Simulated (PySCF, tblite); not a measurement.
# CH₂O₂: fragmentation of the cation, part 3 of 4

tblite 0.8.0 and PySCF 2.14.0. Atoms count from 0. Earlier steps stand in the parts before.

### Step 24. Geometry optimisation with GFN2-xTB

This step treats HO radical, labelled `[OH]` (the label fixes atoms and charge, not where charge and spin sit).

The job: settings as JSON, then the geometry in Å.

```
{"job": {"kind": "relax", "xc": "GFN2-xTB", "basis": "xTB"}, "charge": 0, "multiplicity": 2}
O     -0.675300     1.135200     0.004200
H     -0.662200     1.047000     0.970300
```

The log of the run:

```text
step      E/eV     max force
  0    -120.50119    0.298
  1    -120.50216    0.074
  2    -120.50222    0.002
```

Hardware: 1 thread of Intel Xeon 6975P-C, shared host.

The steps of the relaxation:

```
step  energy from step 0 (eV)  largest force (eV/Å)
   0                   0.0000                0.2983
   1                  -0.0010                0.0743
   2                  -0.0010                0.0020
```

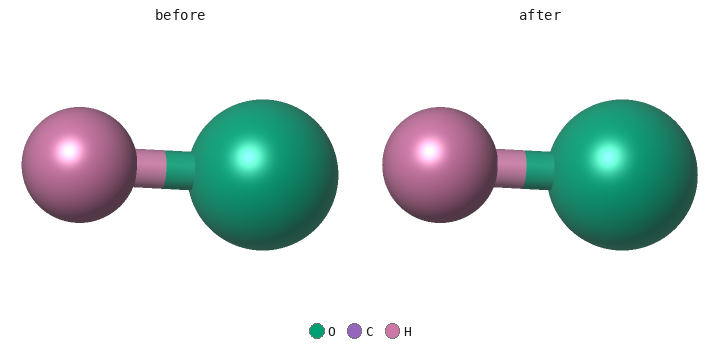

Before and after, at one scale.

The bond:

```
 bond  before (Å)  after (Å)  change (Å)
O0–H1       0.970      0.963      -0.007
```

The next job starts from the end point, and lists it.

### Step 25. Vibrational analysis with GFN2-xTB

The job: settings as JSON, then the geometry in Å.

```
{"job": {"kind": "ir", "xc": "GFN2-xTB", "basis": "xTB"}, "charge": 0, "multiplicity": 2}
O     -0.675235     1.134911     0.007614
H     -0.662253     1.047302     0.966904
```

The log of the run:

```text
mode    cm-1     km/mol
  1    3576.1     39.27
ZPE 21.390  H(298)-E 30.066  G(298)-E -24.743 kJ/mol  S 183.83 J/(mol K)
```

Which atoms move in the most intense modes:

```
cm⁻¹  km/mol    atoms
3576    39.3  H1 94 %
```

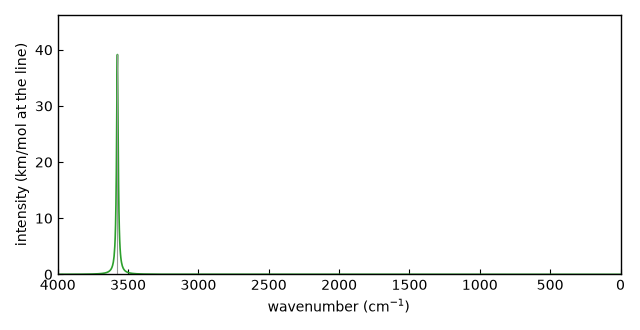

The infrared spectrum from these modes, unscaled. Lines are broadened to a width of 14 cm⁻¹ (Lorentzian).

### Step 26. Optimising the geometry at PBE0-D3(BJ)/def2-SVP

This step treats HO radical, labelled `[OH]` (the label fixes atoms and charge, not where charge and spin sit).

The job: settings as JSON, then the geometry in Å.

```
{"job": {"xc": "PBE0", "basis": "def2-SVP", "d3": "d3bj", "grid": 1, "kind": "geom"}, "charge": 0, "multiplicity": 2}
O     -0.675235     1.134911     0.007614
H     -0.662253     1.047302     0.966904
```

The log of the run:

```text
step   0  E = -75.58764837  max force = 0.012955
step   1  E = -75.58780274  max force = 0.001878
step   2  E = -75.58780629  max force = 0.000085
optimisation converged
```

Wall time 0.26 s (1 thread of Intel Xeon 6975P-C, shared host).

Step by step:

```
step  energy from step 0 (eV)  largest force component (eV/Å)
   0                   0.0000                          0.6662
   1                  -0.0042                          0.0966
   2                  -0.0043                          0.0044
```

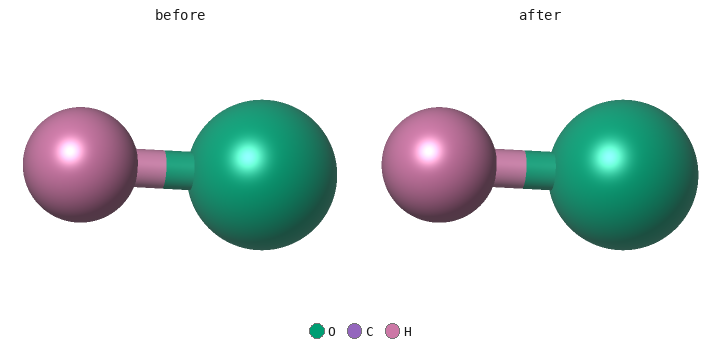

The geometry before (left) and after (right).

The bond:

```
 bond  before (Å)  after (Å)  change (Å)
O0–H1       0.963      0.976      +0.013
```

The end geometry stands in the next job.

```
                         at the end point         value
  point group (found at 0.08 Å tolerance)         Cinfv
rotational constants (GHz, main isotopes)  559.0, 559.0
                        dipole moment (D)          1.74
                                     ⟨S²⟩         0.752
```

### Step 27. Harmonic vibrations (HO radical, [OH]): PBE0-D3(BJ)/def2-SVP

The job: settings as JSON, then the geometry in Å.

```
{"job": {"xc": "PBE0", "basis": "def2-SVP", "d3": "d3bj", "grid": 2, "kind": "hessian"}, "charge": 0, "multiplicity": 2}
O     -0.676154     1.136317     0.001177
H     -0.661431     1.045907     0.973349
```

The log of the run:

```text
coarse grid: 1712 points
cycle   1  E = -75.5506787672  dE = -1.200e-01  |g| = 2.258e-01  |ddm| = 8.832e-01
cycle   2  E = -75.5544015129  dE = -3.723e-03  |g| = 2.137e-01  |ddm| = 3.351e-01
cycle   3  E = -75.5721763606  dE = -1.777e-02  |g| = 1.606e-02  |ddm| = 1.664e-01
cycle   4  E = -75.5722907912  dE = -1.144e-04  |g| = 3.483e-03  |ddm| = 1.289e-02
cycle   5  E = -75.5722982129  dE = -7.422e-06  |g| = 7.057e-04  |ddm| = 3.447e-03
final grid: 16584 points
cycle   6  E = -75.5878085595  dE = -7.207e-06  |g| = 1.567e-03  |ddm| = 5.037e-03
cycle   7  E = -75.5878088254  dE = -2.659e-07  |g| = 1.521e-03  |ddm| = 2.301e-03
cycle   8  E = -75.5878097348  dE = -9.094e-07  |g| = 1.464e-04  |ddm| = 1.119e-03
cycle   9  E = -75.5878097657  dE = -3.095e-08  |g| = 2.706e-05  |ddm| = 3.085e-04
cycle  10  E = -75.5878097670  dE = -1.258e-09  |g| = 6.433e-06  |ddm| = 6.664e-05
cycle  11  E = -75.5878097671  dE = -1.067e-10  |g| = 3.545e-06  |ddm| = 1.625e-05
cycle  12  E = -75.5878097672  dE = -8.414e-11  |g| = 3.327e-06  |ddm| = 1.446e-05
converged SCF energy = -75.5878097672

mode    cm-1
  1    3752.5
ZPE 22.445  H(298)-E 31.121  G(298)-E -23.755 kJ/mol  S 184.06 J/(mol K)
```

Wall time 0.89 s (1 thread of Intel Xeon 6975P-C, shared host).

Zero-point energy 22.45 kJ/mol (xTB gave 21.39).

### Step 28. Single point (HO radical, [OH]): wB97X-D3(BJ)/def2-TZVP

Geometry: PBE0-D3(BJ)/def2-SVP.

The job: settings as JSON, then the geometry in Å.

```
{"job": {"kind": "sp", "xc": "wB97X", "basis": "def2-TZVP", "d3": "d3bj", "grid": 2}, "charge": 0, "multiplicity": 2}
O     -0.676154     1.136317     0.001177
H     -0.661431     1.045907     0.973349
```

The log of the run:

```text
coarse grid: 1712 points
cycle   1  E = -75.7558114866  dE = -2.166e-01  |g| = 2.102e-01  |ddm| = 6.311e-01
cycle   2  E = -75.7682036880  dE = -1.239e-02  |g| = 1.374e-01  |ddm| = 1.997e-01
cycle   3  E = -75.7741684766  dE = -5.965e-03  |g| = 2.267e-02  |ddm| = 6.958e-02
cycle   4  E = -75.7743677864  dE = -1.993e-04  |g| = 4.652e-03  |ddm| = 1.380e-02
cycle   5  E = -75.7743874824  dE = -1.970e-05  |g| = 1.314e-03  |ddm| = 5.270e-03
cycle   6  E = -75.7743899196  dE = -2.437e-06  |g| = 3.111e-04  |ddm| = 2.124e-03
final grid: 16584 points
cycle   7  E = -75.7763785139  dE = -8.354e-06  |g| = 1.159e-03  |ddm| = 3.507e-03
cycle   8  E = -75.7763787190  dE = -2.051e-07  |g| = 7.716e-04  |ddm| = 7.759e-04
cycle   9  E = -75.7763789043  dE = -1.853e-07  |g| = 1.038e-04  |ddm| = 3.967e-04
cycle  10  E = -75.7763789111  dE = -6.808e-09  |g| = 2.112e-05  |ddm| = 8.546e-05
converged SCF energy = -75.7763789111
```

It took 0.19 s on 1 thread of Intel Xeon 6975P-C, shared host.

### Step 29. Optimising the geometry with GFN2-xTB

This step treats CO₂+ (doublet), labelled `O=C=[O+]` (the label fixes atoms and charge, not where charge and spin sit).

The job: settings as JSON, then the geometry in Å.

```
{"job": {"kind": "relax", "xc": "GFN2-xTB", "basis": "xTB"}, "charge": 1, "multiplicity": 2}
O     -0.675300     1.135200     0.004200
C     -0.421600    -0.012400    -0.032600
O      0.845500    -0.517400    -0.009100
```

The log of the run:

```text
step      E/eV     max force
  0    -258.47409   10.464
  1    -260.21059    4.891
  2    -260.44456    6.619
  3    -260.66518    4.733
  4    -260.91259    1.784
  5    -261.01502    0.483
  6    -261.02542    0.388
  7    -261.02669    0.057
  8    -261.02672    0.001
```

The steps of the relaxation:

```
step  energy from step 0 (eV)  largest force (eV/Å)
   0                   0.0000               10.4642
   1                  -1.7365                4.8909
   2                  -1.9705                6.6192
   3                  -2.1911                4.7326
   4                  -2.4385                1.7842
   5                  -2.5409                0.4828
   6                  -2.5513                0.3878
   7                  -2.5526                0.0573
   8                  -2.5526                0.0014
```

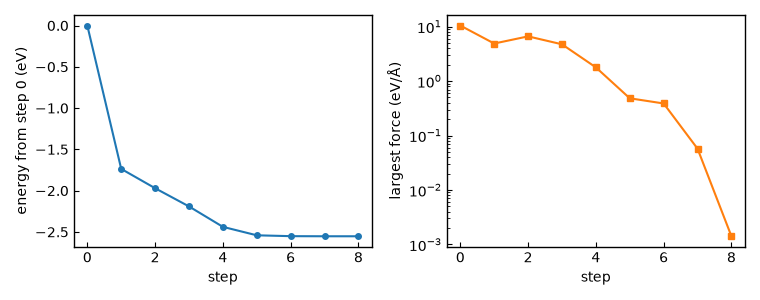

Energy and force, step by step.

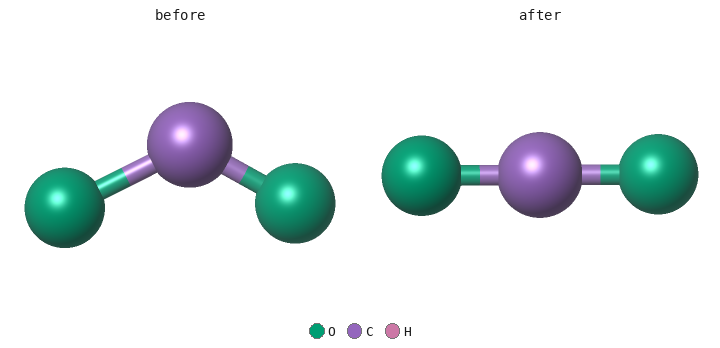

Before and after, at one scale.

Close pairs (by a distance rule), those that changed most:

```
 bond  before (Å)  after (Å)  change (Å)
C1–O2       1.364      1.151      -0.213
O0–C1       1.176      1.151      -0.024
```

The end geometry stands in the next job.

### Step 30. Harmonic vibrations with GFN2-xTB

The job: settings as JSON, then the geometry in Å.

```
{"job": {"kind": "ir", "xc": "GFN2-xTB", "basis": "xTB"}, "charge": 1, "multiplicity": 2}
O     -0.852011     1.059453    -0.004859
C     -0.083791     0.201801    -0.012492
O      0.684458    -0.655794    -0.020121
```

The log of the run:

```text
mode    cm-1     km/mol
  1     544.4     43.93
  2     544.6     43.94
  3    1386.6      0.00
  4    2059.8     62.35
ZPE 27.127  H(298)-E 36.840  G(298)-E -30.805 kJ/mol  S 226.88 J/(mol K)
```

Which atoms move in the most intense modes:

```
cm⁻¹  km/mol                      atoms
 544    43.9  C1 73 %, O2 14 %, O0 14 %
 545    43.9  C1 73 %, O2 14 %, O0 14 %
2060    62.4  C1 73 %, O2 14 %, O0 14 %
```

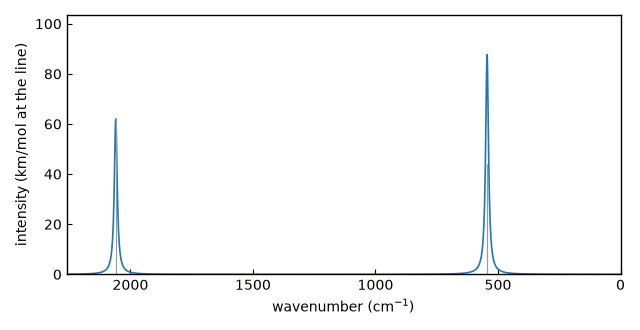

The infrared spectrum from these modes, unscaled. Lines are broadened to a width of 14 cm⁻¹ (Lorentzian).

### Step 31. Geometry optimisation at PBE0-D3(BJ)/def2-SVP

This step treats CO₂+ (doublet), labelled `O=C=[O+]` (the label fixes atoms and charge, not where charge and spin sit).

The job: settings as JSON, then the geometry in Å.

```
{"job": {"xc": "PBE0", "basis": "def2-SVP", "d3": "d3bj", "grid": 1, "kind": "geom"}, "charge": 1, "multiplicity": 2}
O     -0.852011     1.059453    -0.004859
C     -0.083791     0.201801    -0.012492
O      0.684458    -0.655794    -0.020121
```

The log of the run:

```text
step   0  E = -187.73764872  max force = 0.030774
step   1  E = -187.73910726  max force = 0.000502
step   2  E = -187.73910854  max force = 0.000245
optimisation converged
```

Wall time 1.3 s (1 thread of Intel Xeon 6975P-C, shared host).

The steps of the relaxation:

```
step  energy from step 0 (eV)  largest force component (eV/Å)
   0                   0.0000                          1.5825
   1                  -0.0397                          0.0258
   2                  -0.0397                          0.0126
```

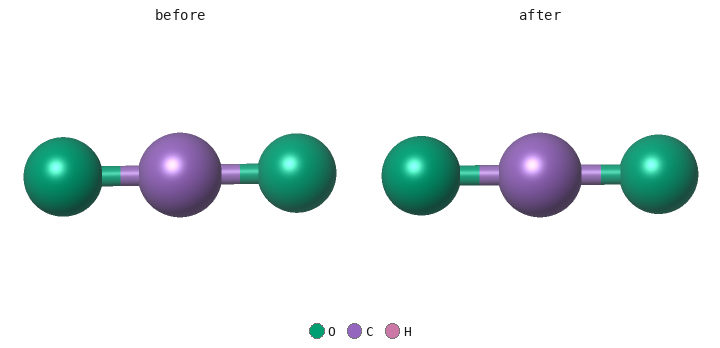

Before and after, at one scale.

Distances of close pairs at the start and the end, largest changes first:

```
 bond  before (Å)  after (Å)  change (Å)
C1–O2       1.151      1.170      +0.019
O0–C1       1.151      1.170      +0.019
```

The end geometry stands in the next job.

```
                         at the end point           value
  point group (found at 0.08 Å tolerance)           Dinfh
rotational constants (GHz, main isotopes)  11.538, 11.538
                                     ⟨S²⟩           0.788
```

### Step 32. Harmonic vibrations (CO2+ (doublet)): PBE0-D3(BJ)/def2-SVP

The job: settings as JSON, then the geometry in Å.

```
{"job": {"xc": "PBE0", "basis": "def2-SVP", "d3": "d3bj", "grid": 2, "kind": "hessian"}, "charge": 1, "multiplicity": 2}
O     -0.874764     1.064213    -0.007008
C     -0.083867     0.201853    -0.012487
O      0.707028    -0.660501    -0.017967
```

The log of the run:

```text
coarse grid: 3264 points
cycle   1  E = -187.6007805374  dE =  1.045e+00  |g| = 4.467e-01  |ddm| = 1.627e+00
cycle   2  E = -187.5033646680  dE =  9.742e-02  |g| = 7.186e-01  |ddm| = 8.304e-01
cycle   3  E = -187.6976693872  dE = -1.943e-01  |g| = 6.858e-02  |ddm| = 4.900e-01
cycle   4  E = -187.6997749682  dE = -2.106e-03  |g| = 1.462e-02  |ddm| = 5.583e-02
cycle   5  E = -187.7001066176  dE = -3.316e-04  |g| = 3.956e-03  |ddm| = 2.576e-02
cycle   6  E = -187.7001421833  dE = -3.557e-05  |g| = 8.071e-04  |ddm| = 1.084e-02
cycle   7  E = -187.7001427288  dE = -5.455e-07  |g| = 9.544e-04  |ddm| = 1.679e-03
final grid: 33624 points
cycle   8  E = -187.7390867493  dE =  3.310e-06  |g| = 6.605e-03  |ddm| = 9.792e-03
cycle   9  E = -187.7390482618  dE =  3.849e-05  |g| = 1.199e-02  |ddm| = 1.085e-02
cycle  10  E = -187.7391013779  dE = -5.312e-05  |g| = 2.060e-03  |ddm| = 7.487e-03
cycle  11  E = -187.7391031095  dE = -1.732e-06  |g| = 1.980e-04  |ddm| = 1.255e-03
cycle  12  E = -187.7391031385  dE = -2.906e-08  |g| = 7.164e-05  |ddm| = 2.135e-04
cycle  13  E = -187.7391031478  dE = -9.294e-09  |g| = 8.931e-06  |ddm| = 1.728e-04
cycle  14  E = -187.7391031480  dE = -1.711e-10  |g| = 8.836e-07  |ddm| = 2.622e-05
cycle  15  E = -187.7391031480  dE = -1.393e-12  |g| = 3.119e-07  |ddm| = 1.938e-06
converged SCF energy = -187.7391031480

mode    cm-1
  1     466.8
  2     571.0
  3    1349.6
  4    1490.1
ZPE 23.192  H(298)-E 33.026  G(298)-E -34.890 kJ/mol  S 227.79 J/(mol K)
```

Run time: 7.7 s. Hardware: 1 thread of Intel Xeon 6975P-C, shared host; peak memory 0.61 GiB.

Zero-point energy 23.19 kJ/mol (xTB gave 27.13).

### Step 33. Single point (CO2+ (doublet)): wB97X-D3(BJ)/def2-TZVP

Geometry: PBE0-D3(BJ)/def2-SVP.

The job: settings as JSON, then the geometry in Å.

```
{"job": {"kind": "sp", "xc": "wB97X", "basis": "def2-TZVP", "d3": "d3bj", "grid": 2}, "charge": 1, "multiplicity": 2}
O     -0.874764     1.064213    -0.007008
C     -0.083867     0.201853    -0.012487
O      0.707028    -0.660501    -0.017967
```

The log of the run:

```text
coarse grid: 3264 points
cycle   1  E = -188.0440963417  dE =  1.081e+00  |g| = 5.221e-01  |ddm| = 1.275e+00
cycle   2  E = -188.0859267613  dE = -4.183e-02  |g| = 5.426e-01  |ddm| = 5.744e-01
cycle   3  E = -188.1817244626  dE = -9.580e-02  |g| = 8.212e-02  |ddm| = 2.482e-01
cycle   4  E = -188.1841927056  dE = -2.468e-03  |g| = 2.081e-02  |ddm| = 4.669e-02
cycle   5  E = -188.1847371233  dE = -5.444e-04  |g| = 7.301e-03  |ddm| = 2.383e-02
cycle   6  E = -188.1848561218  dE = -1.190e-04  |g| = 1.813e-03  |ddm| = 1.250e-02
cycle   7  E = -188.1848632809  dE = -7.159e-06  |g| = 4.381e-04  |ddm| = 3.583e-03
final grid: 33624 points
cycle   8  E = -188.1885815704  dE = -1.635e-05  |g| = 3.086e-03  |ddm| = 1.650e-02
cycle   9  E = -188.1885810405  dE =  5.299e-07  |g| = 3.261e-03  |ddm| = 2.172e-03
cycle  10  E = -188.1885843146  dE = -3.274e-06  |g| = 2.025e-04  |ddm| = 1.323e-03
cycle  11  E = -188.1885843344  dE = -1.973e-08  |g| = 7.243e-05  |ddm| = 1.306e-04
cycle  12  E = -188.1885843374  dE = -3.004e-09  |g| = 6.069e-05  |ddm| = 5.865e-05
converged SCF energy = -188.1885843374
```

It took 1.1 s on 1 thread of Intel Xeon 6975P-C, shared host.

### Step 34. Single point (CO+ (doublet), [C]#[O+]): wB97X-D3(BJ)/def2-TZVP

Geometry: PBE0-D3(BJ)/def2-SVP.

The job: settings as JSON, then the geometry in Å.

```
{"job": {"kind": "sp", "xc": "wB97X", "basis": "def2-TZVP", "d3": "d3bj", "grid": 2}, "charge": 1, "multiplicity": 2}
O     -0.668840     1.102972     0.003202
C     -0.429052     0.019863    -0.031596
```

The log of the run:

```text
coarse grid: 2176 points
cycle   1  E = -112.7079254511  dE =  7.874e-01  |g| = 5.172e-01  |ddm| = 9.694e-01
cycle   2  E = -112.5297538841  dE =  1.782e-01  |g| = 9.612e-01  |ddm| = 6.807e-01
cycle   3  E = -112.8542587482  dE = -3.245e-01  |g| = 8.406e-02  |ddm| = 3.797e-01
cycle   4  E = -112.8575443996  dE = -3.286e-03  |g| = 2.109e-02  |ddm| = 5.525e-02
cycle   5  E = -112.8587272835  dE = -1.183e-03  |g| = 1.153e-02  |ddm| = 4.004e-02
cycle   6  E = -112.8592688413  dE = -5.416e-04  |g| = 5.011e-03  |ddm| = 3.314e-02
cycle   7  E = -112.8593728011  dE = -1.040e-04  |g| = 1.979e-03  |ddm| = 1.713e-02
cycle   8  E = -112.8593848372  dE = -1.204e-05  |g| = 8.198e-04  |ddm| = 4.116e-03
cycle   9  E = -112.8593873745  dE = -2.537e-06  |g| = 1.810e-04  |ddm| = 2.470e-03
final grid: 22416 points
cycle  10  E = -112.8609363242  dE = -8.761e-06  |g| = 3.787e-03  |ddm| = 6.523e-03
cycle  11  E = -112.8609295453  dE =  6.779e-06  |g| = 5.916e-03  |ddm| = 3.276e-03
cycle  12  E = -112.8609409697  dE = -1.142e-05  |g| = 2.504e-04  |ddm| = 2.208e-03
cycle  13  E = -112.8609410530  dE = -8.328e-08  |g| = 1.304e-04  |ddm| = 2.302e-04
cycle  14  E = -112.8609411104  dE = -5.733e-08  |g| = 6.934e-05  |ddm| = 2.743e-04
cycle  15  E = -112.8609411329  dE = -2.251e-08  |g| = 1.827e-05  |ddm| = 2.616e-04
cycle  16  E = -112.8609411339  dE = -9.928e-10  |g| = 7.180e-06  |ddm| = 4.597e-05
converged SCF energy = -112.8609411339
```

Wall time 0.57 s (1 thread of Intel Xeon 6975P-C, shared host).

### Step 35. Optimising the geometry with GFN2-xTB

This step treats HO+.

The job: settings as JSON, then the geometry in Å.

```
{"job": {"kind": "relax", "xc": "GFN2-xTB", "basis": "xTB"}, "charge": 1, "multiplicity": 1}
O     -0.675300     1.135200     0.004200
H     -0.662200     1.047000     0.970300
```

The log of the run:

```text
step      E/eV     max force
  0    -100.37162    2.446
  1    -100.45817    0.225
  2    -100.45916    0.058
  3    -100.45924    0.002
```

Hardware: 1 thread of Intel Xeon 6975P-C, shared host.

The steps of the relaxation:

```
step  energy from step 0 (eV)  largest force (eV/Å)
   0                   0.0000                2.4463
   1                  -0.0866                0.2249
   2                  -0.0875                0.0582
   3                  -0.0876                0.0020
```

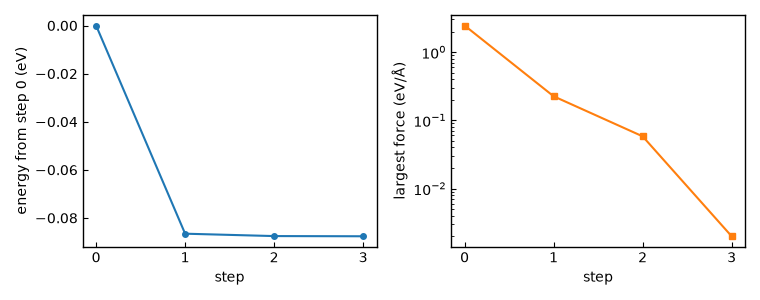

Energy and force, step by step.

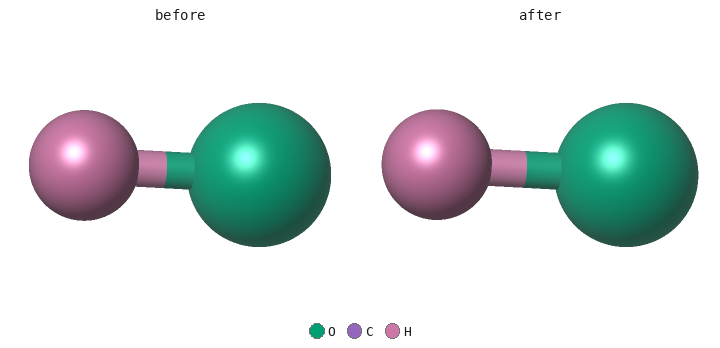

The geometry before (left) and after (right).

The bond:

```
 bond  before (Å)  after (Å)  change (Å)
O0–H1       0.970      1.050      +0.079
```

The end geometry stands in the next job.

### Step 36. Vibrational analysis with GFN2-xTB

The job: settings as JSON, then the geometry in Å.

```
{"job": {"kind": "ir", "xc": "GFN2-xTB", "basis": "xTB"}, "charge": 1, "multiplicity": 1}
O     -0.675816     1.138834    -0.035338
H     -0.661671     1.043379     1.009855
```

The log of the run:

```text
mode    cm-1     km/mol
  1    2543.2    389.79
ZPE 15.212  H(298)-E 23.888  G(298)-E -27.910 kJ/mol  S 173.73 J/(mol K)
```

The strongest bands and the atoms that carry them (share of the mass-weighted mode):

```
cm⁻¹  km/mol    atoms
2543   389.8  H1 94 %
```

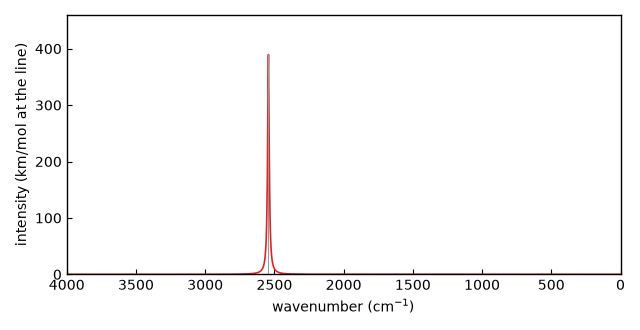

The infrared spectrum from these modes, unscaled. Lines are broadened to a width of 14 cm⁻¹ (Lorentzian).

### Step 37. Geometry optimisation at PBE0-D3(BJ)/def2-SVP

This step treats HO+.

The job: settings as JSON, then the geometry in Å.

```
{"job": {"xc": "PBE0", "basis": "def2-SVP", "d3": "d3bj", "grid": 1, "kind": "geom"}, "charge": 1, "multiplicity": 1}
O     -0.675816     1.138834    -0.035338
H     -0.661671     1.043379     1.009855
```

The log of the run:

```text
step   0  E = -74.99794129  max force = 0.005602
step   1  E = -74.99798740  max force = 0.000897
step   2  E = -74.99798882  max force = 0.000051
optimisation converged
```

Run time: 0.24 s. Hardware: 1 thread of Intel Xeon 6975P-C, shared host.

The steps of the relaxation:

```
step  energy from step 0 (eV)  largest force component (eV/Å)
   0                   0.0000                          0.2881
   1                  -0.0013                          0.0461
   2                  -0.0013                          0.0026
```

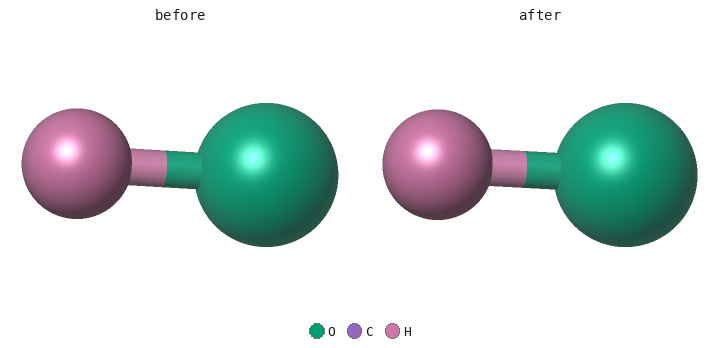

Before and after, at one scale.

The bond:

```
 bond  before (Å)  after (Å)  change (Å)
O0–H1       1.050      1.041      -0.009
```

The final coordinates are the input of the step that follows.

```
                         at the end point         value
  point group (found at 0.08 Å tolerance)         Cinfv
rotational constants (GHz, main isotopes)  492.1, 492.1
```

[end of part 3 of 4]
